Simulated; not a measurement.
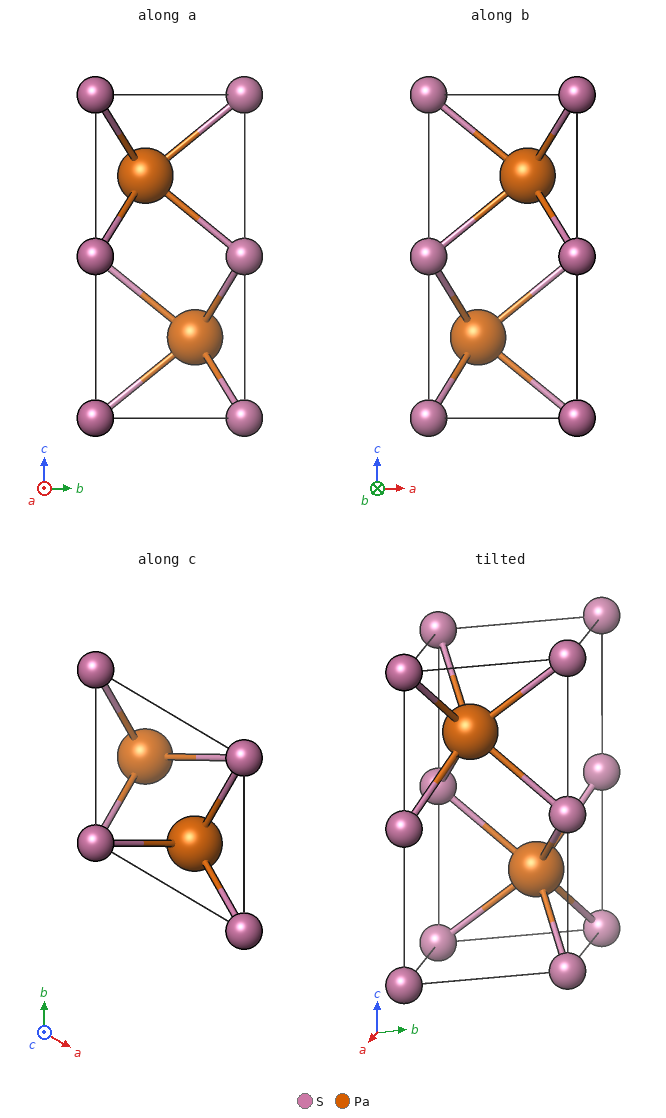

The figure gives a ball-and-stick picture of the atoms, viewed along the a axis, along the b axis, along the c axis and slightly off an axis. The box is the unit cell; atoms on or close to its faces, edges and corners are drawn wherever they repeat.

Lattice parameters: a = 3.8344 Å, b = 3.8477 Å, c = 7.1818 Å, α = 90.000°, β = 90.000°, γ = 120.686°.

**Record the structure as a CIF in P1 with every atom of the cell, with free fractional coordinates to two decimals.**

```cif
data_structure
_symmetry_space_group_name_H-M 'P 1'
_symmetry_Int_Tables_number 1
_cell_length_a 3.8344
_cell_length_b 3.8477
_cell_length_c 7.1818
_cell_angle_alpha 90.000
_cell_angle_beta 90.000
_cell_angle_gamma 120.686
_cell_volume 91.12
loop_
_atom_site_label
_atom_site_type_symbol
_atom_site_fract_x
_atom_site_fract_y
_atom_site_fract_z
_atom_site_occupancy
S1 S 0.00 0.00 0.00 1
S2 S 0.00 0.00 0.50 1
Pa1 Pa 0.33 0.67 0.25 1
Pa2 Pa 0.67 0.33 0.75 1
```

The structure comes from a structure type filled with these elements by a generator (whether the compound takes this form wasn't checked). The cell was then strained or its atoms displaced on purpose. It was set up as input for a calculation with the program.

The PBE+U single point behind this (4 atoms in its input) was stopped at its time limit after 54 s of wall time on 2 threads of Arm Neoverse V1, with a peak memory of 0.7 GiB. Launch command: `dft run input.yaml --threads 2 --pin off --max-ram 3072MiB --backend cpu --events-out ev --progress --plain --runs-dir out`. The host was shared, and the program was a development build.
